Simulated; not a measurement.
**Molecular dynamics, with input and output: CH₄BFO (part 1 of 3)**

System: CH₄BFO.
Method: RKS PBE0-D4/6-31G*.

It belongs to a series of runs on one base structure; here: dynamics from the start. Figures and captions count atoms from 1; the log counts them from 0 in places.

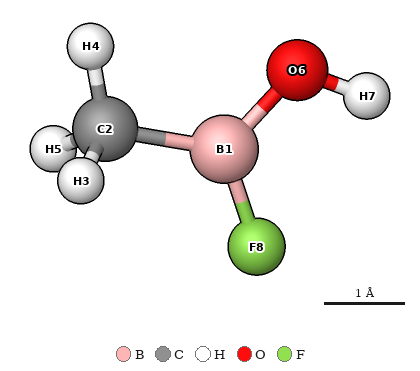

Fig. 1: The structure as given in the input (ball-and-stick view, seen at a tilt; atoms are numbered from 1 in the order of the input). Bond lengths as drawn: B–C 1.56 Å, B–F 1.34 Å, B–O 1.36 Å, C–H 1.09 to 1.10 Å and H–O 0.97 Å.

**Input file**
```yaml
crystal:
  periodic: [false, false, false]
  atoms:
    - { symbol: B, position_ang: [0.1593, -0.118337, 0.10218] }
    - { symbol: C, position_ang: [-0.016226, 0.016114, 1.650101] }
    - { symbol: H, position_ang: [-0.923075, -0.504691, 1.981602] }
    - { symbol: H, position_ang: [0.837125, -0.385971, 2.201675] }
    - { symbol: H, position_ang: [-0.148627, 1.068203, 1.931935] }
    - { symbol: O, position_ang: [1.271509, -0.669446, -0.442607] }
    - { symbol: H, position_ang: [1.220953, -0.675158, -1.408108] }
    - { symbol: F, position_ang: [-0.802058, 0.317386, -0.730178] }
basis:
  gaussian: { orbitals: "6-31G*" }
hamiltonian:
  xc: pbe0
  dispersion: d4
md:
  timestep: 0.25
  n_steps: 250
  ensemble: nve
  temperature: 400.0
  initial_velocities: maxwell_boltzmann
  seed: 462164
```

Machine: 1 thread of Arm Neoverse N1, 24 GiB of memory available, shared host.

Command:
```bash
dft run input.yaml --threads 1 --pin off --max-ram 2048MiB --backend cpu --events-out ev --progress --plain --runs-dir out
```

**The program's output**
```
Engine: dft, aarch64-unknown-linux-gnu
Functional definition: PBE0
  parameter a = 0.25
  parameter kappa = 0.804
  parameter beta = 0.06672455060314922
  exchange = (1 - a)*pbe_x(kappa = kappa, mu = beta*pi^2/3) + a*exact_x
  correlation = pbe_c(beta = beta)
736 factors; integrals over basis functions are off by at most 4.1e-4 eV
mean field evaluation 1: about -6533.0488 eV, gradient 5.5e1 eV
mean field evaluation 2: about -6530.4343 eV, gradient 6.7e1 eV
mean field evaluation 4: about -6538.5941 eV, gradient 1.4e0 eV
mean field evaluation 8: about -6538.5917 eV, gradient 2.2e-2 eV
mean field -6538.59167369 eV, -240.2888119916 hartree, gradient 2.0e-5 eV, S^2 0.000000; 0 other end points of the search recorded, 0 dependent functions left out
the calculation of the forces begins
reference -6538.59168748 eV, -240.2888124982 hartree; 16, 16 occupied and 52, 52 virtual orbitals, 736 factors
md step     0: t =     0.00 fs  T =   400.0 K  F+E_penalty+E_count = -6538.67265595 eV  E_kin = 0.310224 eV  conserved = -6538.36243195 eV  (23 SCF iters)
these checks for a lower state are left out or cut short: starts, cluster_reference, orbital_swaps, neighbouring_geometries, increment
736 factors; integrals over basis functions are off by at most 4.1e-4 eV
mean field evaluation 16: about -6538.5951 eV, gradient 8.4e-4 eV
mean field -6538.58918547 eV, -240.2887205512 hartree, gradient 6.3e-5 eV, S^2 0.000000; 0 other end points of the search recorded, 0 dependent functions left out
the calculation of the forces begins
reference -6538.58919926 eV, -240.2887210580 hartree; 16, 16 occupied and 52, 52 virtual orbitals, 736 factors
md step     1: t =     0.25 fs  T =   396.8 K  F+E_penalty+E_count = -6538.67017975 eV  E_kin = 0.307763 eV  conserved = -6538.36241711 eV  (25 SCF iters)
[... from here on the SCF iterations and repeated set-up lines of each step are left out, up to the last step ...]
md step     2: t =     0.50 fs  T =   387.5 K  F+E_penalty+E_count = -6538.66288606 eV  E_kin = 0.300505 eV  conserved = -6538.36238096 eV  (25 SCF iters)
md step     3: t =     0.75 fs  T =   372.6 K  F+E_penalty+E_count = -6538.65133831 eV  E_kin = 0.289010 eV  conserved = -6538.36232864 eV  (25 SCF iters)
md step     4: t =     1.00 fs  T =   353.4 K  F+E_penalty+E_count = -6538.63636138 eV  E_kin = 0.274095 eV  conserved = -6538.36226595 eV  (25 SCF iters)
md step     5: t =     1.25 fs  T =   331.1 K  F+E_penalty+E_count = -6538.61894901 eV  E_kin = 0.256750 eV  conserved = -6538.36219901 eV  (25 SCF iters)
md step     6: t =     1.50 fs  T =   306.9 K  F+E_penalty+E_count = -6538.60016796 eV  E_kin = 0.238035 eV  conserved = -6538.36213335 eV  (25 SCF iters)
md step     7: t =     1.75 fs  T =   282.4 K  F+E_penalty+E_count = -6538.58106837 eV  E_kin = 0.218994 eV  conserved = -6538.36207403 eV  (25 SCF iters)
md step     8: t =     2.00 fs  T =   258.6 K  F+E_penalty+E_count = -6538.56260315 eV  E_kin = 0.200578 eV  conserved = -6538.36202477 eV  (25 SCF iters)
md step     9: t =     2.25 fs  T =   236.7 K  F+E_penalty+E_count = -6538.54556309 eV  E_kin = 0.183574 eV  conserved = -6538.36198881 eV  (21 SCF iters)
md step    10: t =     2.50 fs  T =   217.3 K  F+E_penalty+E_count = -6538.53052634 eV  E_kin = 0.168558 eV  conserved = -6538.36196807 eV  (22 SCF iters)
md step    11: t =     2.75 fs  T =   201.0 K  F+E_penalty+E_count = -6538.51782691 eV  E_kin = 0.155864 eV  conserved = -6538.36196334 eV  (22 SCF iters)
md step    12: t =     3.00 fs  T =   187.7 K  F+E_penalty+E_count = -6538.50754224 eV  E_kin = 0.145568 eV  conserved = -6538.36197417 eV  (22 SCF iters)
md step    13: t =     3.25 fs  T =   177.3 K  F+E_penalty+E_count = -6538.49950110 eV  E_kin = 0.137502 eV  conserved = -6538.36199889 eV  (22 SCF iters)
md step    14: t =     3.50 fs  T =   169.3 K  F+E_penalty+E_count = -6538.49331199 eV  E_kin = 0.131277 eV  conserved = -6538.36203454 eV  (22 SCF iters)
md step    15: t =     3.75 fs  T =   162.9 K  F+E_penalty+E_count = -6538.48841188 eV  E_kin = 0.126335 eV  conserved = -6538.36207692 eV  (24 SCF iters)
md step    16: t =     4.00 fs  T =   157.3 K  F+E_penalty+E_count = -6538.48413371 eV  E_kin = 0.122013 eV  conserved = -6538.36212092 eV  (24 SCF iters)
md step    17: t =     4.25 fs  T =   151.7 K  F+E_penalty+E_count = -6538.47978937 eV  E_kin = 0.117629 eV  conserved = -6538.36216070 eV  (23 SCF iters)
md step    18: t =     4.50 fs  T =   145.2 K  F+E_penalty+E_count = -6538.47476284 eV  E_kin = 0.112573 eV  conserved = -6538.36219025 eV  (24 SCF iters)
md step    19: t =     4.75 fs  T =   137.2 K  F+E_penalty+E_count = -6538.46860536 eV  E_kin = 0.106401 eV  conserved = -6538.36220410 eV  (23 SCF iters)
md step    20: t =     5.00 fs  T =   127.5 K  F+E_penalty+E_count = -6538.46112060 eV  E_kin = 0.098922 eV  conserved = -6538.36219815 eV  (24 SCF iters)
md step    21: t =     5.25 fs  T =   116.4 K  F+E_penalty+E_count = -6538.45242619 eV  E_kin = 0.090255 eV  conserved = -6538.36217084 eV  (24 SCF iters)
md step    22: t =     5.50 fs  T =   104.2 K  F+E_penalty+E_count = -6538.44297573 eV  E_kin = 0.080852 eV  conserved = -6538.36212385 eV  (24 SCF iters)
md step    23: t =     5.75 fs  T =    92.1 K  F+E_penalty+E_count = -6538.43352911 eV  E_kin = 0.071467 eV  conserved = -6538.36206255 eV  (22 SCF iters)
md step    24: t =     6.00 fs  T =    81.3 K  F+E_penalty+E_count = -6538.42506601 eV  E_kin = 0.063070 eV  conserved = -6538.36199560 eV  (22 SCF iters)
md step    25: t =     6.25 fs  T =    73.1 K  F+E_penalty+E_count = -6538.41864908 eV  E_kin = 0.056716 eV  conserved = -6538.36193352 eV  (21 SCF iters)
md step    26: t =     6.50 fs  T =    68.8 K  F+E_penalty+E_count = -6538.41525818 eV  E_kin = 0.053371 eV  conserved = -6538.36188707 eV  (21 SCF iters)
md step    27: t =     6.75 fs  T =    69.3 K  F+E_penalty+E_count = -6538.41562589 eV  E_kin = 0.053762 eV  conserved = -6538.36186428 eV  (21 SCF iters)
md step    28: t =     7.00 fs  T =    75.1 K  F+E_penalty+E_count = -6538.42011182 eV  E_kin = 0.058243 eV  conserved = -6538.36186898 eV  (21 SCF iters)
md step    29: t =     7.25 fs  T =    86.1 K  F+E_penalty+E_count = -6538.42864224 eV  E_kin = 0.066742 eV  conserved = -6538.36189995 eV  (21 SCF iters)
md step    30: t =     7.50 fs  T =   101.6 K  F+E_penalty+E_count = -6538.44072793 eV  E_kin = 0.078776 eV  conserved = -6538.36195145 eV  (21 SCF iters)
md step    31: t =     7.75 fs  T =   120.6 K  F+E_penalty+E_count = -6538.45555160 eV  E_kin = 0.093537 eV  conserved = -6538.36201487 eV  (22 SCF iters)
md step    32: t =     8.00 fs  T =   141.9 K  F+E_penalty+E_count = -6538.47210055 eV  E_kin = 0.110020 eV  conserved = -6538.36208097 eV  (25 SCF iters)
md step    33: t =     8.25 fs  T =   164.0 K  F+E_penalty+E_count = -6538.48931161 eV  E_kin = 0.127170 eV  conserved = -6538.36214154 eV  (25 SCF iters)
md step    34: t =     8.50 fs  T =   185.7 K  F+E_penalty+E_count = -6538.50619982 eV  E_kin = 0.144009 eV  conserved = -6538.36219096 eV  (25 SCF iters)
md step    35: t =     8.75 fs  T =   205.9 K  F+E_penalty+E_count = -6538.52195026 eV  E_kin = 0.159724 eV  conserved = -6538.36222626 eV  (25 SCF iters)
md step    36: t =     9.00 fs  T =   224.0 K  F+E_penalty+E_count = -6538.53596750 eV  E_kin = 0.173720 eV  conserved = -6538.36224709 eV  (25 SCF iters)
md step    37: t =     9.25 fs  T =   239.4 K  F+E_penalty+E_count = -6538.54788560 eV  E_kin = 0.185631 eV  conserved = -6538.36225487 eV  (25 SCF iters)
md step    38: t =     9.50 fs  T =   251.8 K  F+E_penalty+E_count = -6538.55754912 eV  E_kin = 0.195297 eV  conserved = -6538.36225188 eV  (25 SCF iters)
md step    39: t =     9.75 fs  T =   261.4 K  F+E_penalty+E_count = -6538.56497776 eV  E_kin = 0.202737 eV  conserved = -6538.36224119 eV  (23 SCF iters)
md step    40: t =    10.00 fs  T =   268.3 K  F+E_penalty+E_count = -6538.57032262 eV  E_kin = 0.208097 eV  conserved = -6538.36222522 eV  (25 SCF iters)
md step    41: t =    10.25 fs  T =   272.9 K  F+E_penalty+E_count = -6538.57382460 eV  E_kin = 0.211618 eV  conserved = -6538.36220636 eV  (25 SCF iters)
md step    42: t =    10.50 fs  T =   275.4 K  F+E_penalty+E_count = -6538.57577565 eV  E_kin = 0.213589 eV  conserved = -6538.36218662 eV  (25 SCF iters)
md step    43: t =    10.75 fs  T =   276.3 K  F+E_penalty+E_count = -6538.57648552 eV  E_kin = 0.214318 eV  conserved = -6538.36216763 eV  (25 SCF iters)
md step    44: t =    11.00 fs  T =   276.1 K  F+E_penalty+E_count = -6538.57625348 eV  E_kin = 0.214103 eV  conserved = -6538.36215088 eV  (25 SCF iters)
md step    45: t =    11.25 fs  T =   274.9 K  F+E_penalty+E_count = -6538.57534358 eV  E_kin = 0.213206 eV  conserved = -6538.36213764 eV  (25 SCF iters)
md step    46: t =    11.50 fs  T =   273.1 K  F+E_penalty+E_count = -6538.57396310 eV  E_kin = 0.211834 eV  conserved = -6538.36212912 eV  (25 SCF iters)
md step    47: t =    11.75 fs  T =   270.9 K  F+E_penalty+E_count = -6538.57224395 eV  E_kin = 0.210118 eV  conserved = -6538.36212628 eV  (25 SCF iters)
md step    48: t =    12.00 fs  T =   268.3 K  F+E_penalty+E_count = -6538.57022854 eV  E_kin = 0.208099 eV  conserved = -6538.36212962 eV  (25 SCF iters)
md step    49: t =    12.25 fs  T =   265.3 K  F+E_penalty+E_count = -6538.56786255 eV  E_kin = 0.205723 eV  conserved = -6538.36213913 eV  (25 SCF iters)
md step    50: t =    12.50 fs  T =   261.5 K  F+E_penalty+E_count = -6538.56499756 eV  E_kin = 0.202844 eV  conserved = -6538.36215386 eV  (25 SCF iters)
md step    51: t =    12.75 fs  T =   256.9 K  F+E_penalty+E_count = -6538.56140720 eV  E_kin = 0.199235 eV  conserved = -6538.36217190 eV  (25 SCF iters)
md step    52: t =    13.00 fs  T =   251.0 K  F+E_penalty+E_count = -6538.55681891 eV  E_kin = 0.194629 eV  conserved = -6538.36219028 eV  (25 SCF iters)
md step    53: t =    13.25 fs  T =   243.4 K  F+E_penalty+E_count = -6538.55096174 eV  E_kin = 0.188757 eV  conserved = -6538.36220518 eV  (25 SCF iters)
md step    54: t =    13.50 fs  T =   233.9 K  F+E_penalty+E_count = -6538.54362654 eV  E_kin = 0.181414 eV  conserved = -6538.36221240 eV  (25 SCF iters)
md step    55: t =    13.75 fs  T =   222.4 K  F+E_penalty+E_count = -6538.53473076 eV  E_kin = 0.172523 eV  conserved = -6538.36220812 eV  (25 SCF iters)
md step    56: t =    14.00 fs  T =   209.1 K  F+E_penalty+E_count = -6538.52437529 eV  E_kin = 0.162185 eV  conserved = -6538.36218985 eV  (25 SCF iters)
md step    57: t =    14.25 fs  T =   194.3 K  F+E_penalty+E_count = -6538.51287861 eV  E_kin = 0.150721 eV  conserved = -6538.36215778 eV  (25 SCF iters)
md step    58: t =    14.50 fs  T =   178.8 K  F+E_penalty+E_count = -6538.50077207 eV  E_kin = 0.138657 eV  conserved = -6538.36211498 eV  (24 SCF iters)
md step    59: t =    14.75 fs  T =   163.3 K  F+E_penalty+E_count = -6538.48874884 eV  E_kin = 0.126681 eV  conserved = -6538.36206743 eV  (25 SCF iters)
md step    60: t =    15.00 fs  T =   149.0 K  F+E_penalty+E_count = -6538.47756755 eV  E_kin = 0.115544 eV  conserved = -6538.36202333 eV  (22 SCF iters)
md step    61: t =    15.25 fs  T =   136.6 K  F+E_penalty+E_count = -6538.46792563 eV  E_kin = 0.105935 eV  conserved = -6538.36199104 eV  (22 SCF iters)
md step    62: t =    15.50 fs  T =   126.8 K  F+E_penalty+E_count = -6538.46033081 eV  E_kin = 0.098354 eV  conserved = -6538.36197696 eV  (22 SCF iters)
md step    63: t =    15.75 fs  T =   119.9 K  F+E_penalty+E_count = -6538.45500341 eV  E_kin = 0.093020 eV  conserved = -6538.36198373 eV  (22 SCF iters)
md step    64: t =    16.00 fs  T =   115.8 K  F+E_penalty+E_count = -6538.45183713 eV  E_kin = 0.089828 eV  conserved = -6538.36200919 eV  (22 SCF iters)
md step    65: t =    16.25 fs  T =   114.0 K  F+E_penalty+E_count = -6538.45043165 eV  E_kin = 0.088385 eV  conserved = -6538.36204714 eV  (22 SCF iters)
md step    66: t =    16.50 fs  T =   113.6 K  F+E_penalty+E_count = -6538.45018878 eV  E_kin = 0.088100 eV  conserved = -6538.36208879 eV  (22 SCF iters)
md step    67: t =    16.75 fs  T =   113.9 K  F+E_penalty+E_count = -6538.45044795 eV  E_kin = 0.088323 eV  conserved = -6538.36212510 eV  (24 SCF iters)
md step    68: t =    17.00 fs  T =   114.1 K  F+E_penalty+E_count = -6538.45062670 eV  E_kin = 0.088478 eV  conserved = -6538.36214882 eV  (24 SCF iters)
md step    69: t =    17.25 fs  T =   113.7 K  F+E_penalty+E_count = -6538.45033507 eV  E_kin = 0.088179 eV  conserved = -6538.36215575 eV  (24 SCF iters)
md step    70: t =    17.50 fs  T =   112.6 K  F+E_penalty+E_count = -6538.44944254 eV  E_kin = 0.087297 eV  conserved = -6538.36214521 eV  (24 SCF iters)
md step    71: t =    17.75 fs  T =   110.9 K  F+E_penalty+E_count = -6538.44809115 eV  E_kin = 0.085971 eV  conserved = -6538.36211976 eV  (24 SCF iters)
md step    72: t =    18.00 fs  T =   109.1 K  F+E_penalty+E_count = -6538.44665952 eV  E_kin = 0.084576 eV  conserved = -6538.36208398 eV  (24 SCF iters)
md step    73: t =    18.25 fs  T =   107.9 K  F+E_penalty+E_count = -6538.44569278 eV  E_kin = 0.083649 eV  conserved = -6538.36204356 eV  (22 SCF iters)
md step    74: t =    18.50 fs  T =   108.1 K  F+E_penalty+E_count = -6538.44581445 eV  E_kin = 0.083810 eV  conserved = -6538.36200427 eV  (22 SCF iters)
md step    75: t =    18.75 fs  T =   110.5 K  F+E_penalty+E_count = -6538.44763610 eV  E_kin = 0.085665 eV  conserved = -6538.36197122 eV  (22 SCF iters)
md step    76: t =    19.00 fs  T =   115.7 K  F+E_penalty+E_count = -6538.45167678 eV  E_kin = 0.089729 eV  conserved = -6538.36194814 eV  (22 SCF iters)
md step    77: t =    19.25 fs  T =   124.2 K  F+E_penalty+E_count = -6538.45830065 eV  E_kin = 0.096363 eV  conserved = -6538.36193767 eV  (22 SCF iters)
md step    78: t =    19.50 fs  T =   136.3 K  F+E_penalty+E_count = -6538.46767497 eV  E_kin = 0.105734 eV  conserved = -6538.36194098 eV  (22 SCF iters)
md step    79: t =    19.75 fs  T =   151.9 K  F+E_penalty+E_count = -6538.47974984 eV  E_kin = 0.117792 eV  conserved = -6538.36195791 eV  (23 SCF iters)
md step    80: t =    20.00 fs  T =   170.5 K  F+E_penalty+E_count = -6538.49425786 eV  E_kin = 0.132270 eV  conserved = -6538.36198749 eV  (24 SCF iters)
md step    81: t =    20.25 fs  T =   191.7 K  F+E_penalty+E_count = -6538.51072962 eV  E_kin = 0.148702 eV  conserved = -6538.36202786 eV  (22 SCF iters)
md step    82: t =    20.50 fs  T =   214.6 K  F+E_penalty+E_count = -6538.52852291 eV  E_kin = 0.166446 eV  conserved = -6538.36207663 eV  (22 SCF iters)
md step    83: t =    20.75 fs  T =   238.2 K  F+E_penalty+E_count = -6538.54686206 eV  E_kin = 0.184731 eV  conserved = -6538.36213088 eV  (24 SCF iters)
md step    84: t =    21.00 fs  T =   261.4 K  F+E_penalty+E_count = -6538.56488564 eV  E_kin = 0.202699 eV  conserved = -6538.36218709 eV  (24 SCF iters)
md step    85: t =    21.25 fs  T =   283.0 K  F+E_penalty+E_count = -6538.58170177 eV  E_kin = 0.219460 eV  conserved = -6538.36224166 eV  (24 SCF iters)
md step    86: t =    21.50 fs  T =   301.9 K  F+E_penalty+E_count = -6538.59644893 eV  E_kin = 0.234158 eV  conserved = -6538.36229053 eV  (24 SCF iters)
md step    87: t =    21.75 fs  T =   317.2 K  F+E_penalty+E_count = -6538.60836220 eV  E_kin = 0.246033 eV  conserved = -6538.36232929 eV  (24 SCF iters)
md step    88: t =    22.00 fs  T =   328.1 K  F+E_penalty+E_count = -6538.61684273 eV  E_kin = 0.254489 eV  conserved = -6538.36235370 eV  (24 SCF iters)
md step    89: t =    22.25 fs  T =   334.2 K  F+E_penalty+E_count = -6538.62152500 eV  E_kin = 0.259165 eV  conserved = -6538.36236007 eV  (24 SCF iters)
md step    90: t =    22.50 fs  T =   335.2 K  F+E_penalty+E_count = -6538.62233427 eV  E_kin = 0.259988 eV  conserved = -6538.36234591 eV  (25 SCF iters)
md step    91: t =    22.75 fs  T =   331.6 K  F+E_penalty+E_count = -6538.61952332 eV  E_kin = 0.257213 eV  conserved = -6538.36231081 eV  (25 SCF iters)
md step    92: t =    23.00 fs  T =   324.2 K  F+E_penalty+E_count = -6538.61367483 eV  E_kin = 0.251418 eV  conserved = -6538.36225725 eV  (25 SCF iters)
md step    93: t =    23.25 fs  T =   313.9 K  F+E_penalty+E_count = -6538.60565779 eV  E_kin = 0.243467 eV  conserved = -6538.36219124 eV  (25 SCF iters)
md step    94: t =    23.50 fs  T =   302.2 K  F+E_penalty+E_count = -6538.59653130 eV  E_kin = 0.234410 eV  conserved = -6538.36212167 eV  (25 SCF iters)
md step    95: t =    23.75 fs  T =   290.6 K  F+E_penalty+E_count = -6538.58740214 eV  E_kin = 0.225343 eV  conserved = -6538.36205958 eV  (25 SCF iters)
md step    96: t =    24.00 fs  T =   280.1 K  F+E_penalty+E_count = -6538.57925388 eV  E_kin = 0.217238 eV  conserved = -6538.36201566 eV  (25 SCF iters)
md step    97: t =    24.25 fs  T =   271.8 K  F+E_penalty+E_count = -6538.57278113 eV  E_kin = 0.210783 eV  conserved = -6538.36199795 eV  (24 SCF iters)
md step    98: t =    24.50 fs  T =   265.9 K  F+E_penalty+E_count = -6538.56826556 eV  E_kin = 0.206256 eV  conserved = -6538.36200972 eV  (25 SCF iters)
md step    99: t =    24.75 fs  T =   262.4 K  F+E_penalty+E_count = -6538.56552592 eV  E_kin = 0.203477 eV  conserved = -6538.36204850 eV  (25 SCF iters)
md step   100: t =    25.00 fs  T =   260.3 K  F+E_penalty+E_count = -6538.56395650 eV  E_kin = 0.201850 eV  conserved = -6538.36210660 eV  (23 SCF iters)
md step   101: t =    25.25 fs  T =   258.5 K  F+E_penalty+E_count = -6538.56264633 eV  E_kin = 0.200473 eV  conserved = -6538.36217287 eV  (24 SCF iters)
md step   102: t =    25.50 fs  T =   255.7 K  F+E_penalty+E_count = -6538.56055142 eV  E_kin = 0.198316 eV  conserved = -6538.36223559 eV  (24 SCF iters)
md step   103: t =    25.75 fs  T =   250.7 K  F+E_penalty+E_count = -6538.55667975 eV  E_kin = 0.194396 eV  conserved = -6538.36228397 eV  (24 SCF iters)
md step   104: t =    26.00 fs  T =   242.3 K  F+E_penalty+E_count = -6538.55025518 eV  E_kin = 0.187944 eV  conserved = -6538.36231122 eV  (24 SCF iters)
md step   105: t =    26.25 fs  T =   230.2 K  F+E_penalty+E_count = -6538.54082984 eV  E_kin = 0.178516 eV  conserved = -6538.36231419 eV  (24 SCF iters)
md step   106: t =    26.50 fs  T =   214.1 K  F+E_penalty+E_count = -6538.52833748 eV  E_kin = 0.166044 eV  conserved = -6538.36229325 eV  (24 SCF iters)
md step   107: t =    26.75 fs  T =   194.5 K  F+E_penalty+E_count = -6538.51309001 eV  E_kin = 0.150838 eV  conserved = -6538.36225178 eV  (24 SCF iters)
md step   108: t =    27.00 fs  T =   172.2 K  F+E_penalty+E_count = -6538.49572860 eV  E_kin = 0.133534 eV  conserved = -6538.36219480 eV  (24 SCF iters)
md step   109: t =    27.25 fs  T =   148.3 K  F+E_penalty+E_count = -6538.47714571 eV  E_kin = 0.115017 eV  conserved = -6538.36212825 eV  (25 SCF iters)
md step   110: t =    27.50 fs  T =   124.2 K  F+E_penalty+E_count = -6538.45839219 eV  E_kin = 0.096334 eV  conserved = -6538.36205808 eV  (25 SCF iters)
md step   111: t =    27.75 fs  T =   101.3 K  F+E_penalty+E_count = -6538.44058146 eV  E_kin = 0.078591 eV  conserved = -6538.36199004 eV  (22 SCF iters)
md step   112: t =    28.00 fs  T =    81.1 K  F+E_penalty+E_count = -6538.42479755 eV  E_kin = 0.062868 eV  conserved = -6538.36192915 eV  (22 SCF iters)
md step   113: t =    28.25 fs  T =    64.6 K  F+E_penalty+E_count = -6538.41201289 eV  E_kin = 0.050133 eV  conserved = -6538.36187971 eV  (21 SCF iters)
md step   114: t =    28.50 fs  T =    53.1 K  F+E_penalty+E_count = -6538.40301766 eV  E_kin = 0.041172 eV  conserved = -6538.36184525 eV  (21 SCF iters)
md step   115: t =    28.75 fs  T =    47.1 K  F+E_penalty+E_count = -6538.39836278 eV  E_kin = 0.036534 eV  conserved = -6538.36182829 eV  (22 SCF iters)
md step   116: t =    29.00 fs  T =    47.0 K  F+E_penalty+E_count = -6538.39831868 eV  E_kin = 0.036488 eV  conserved = -6538.36183032 eV  (22 SCF iters)
md step   117: t =    29.25 fs  T =    52.9 K  F+E_penalty+E_count = -6538.40285194 eV  E_kin = 0.041000 eV  conserved = -6538.36185159 eV  (22 SCF iters)
md step   118: t =    29.50 fs  T =    64.1 K  F+E_penalty+E_count = -6538.41162222 eV  E_kin = 0.049731 eV  conserved = -6538.36189090 eV  (22 SCF iters)
md step   119: t =    29.75 fs  T =    80.0 K  F+E_penalty+E_count = -6538.42400270 eV  E_kin = 0.062057 eV  conserved = -6538.36194553 eV  (22 SCF iters)
md step   120: t =    30.00 fs  T =    99.4 K  F+E_penalty+E_count = -6538.43912506 eV  E_kin = 0.077114 eV  conserved = -6538.36201119 eV  (23 SCF iters)
md step   121: t =    30.25 fs  T =   121.0 K  F+E_penalty+E_count = -6538.45594965 eV  E_kin = 0.093868 eV  conserved = -6538.36208211 eV  (22 SCF iters)
```

Run time: the PBE0-D4/6-31G* dynamics run behind this (8 atoms in its input) took 13 min on one thread of Arm Neoverse N1. The machine was shared, so the time is rough. The program was a development build.
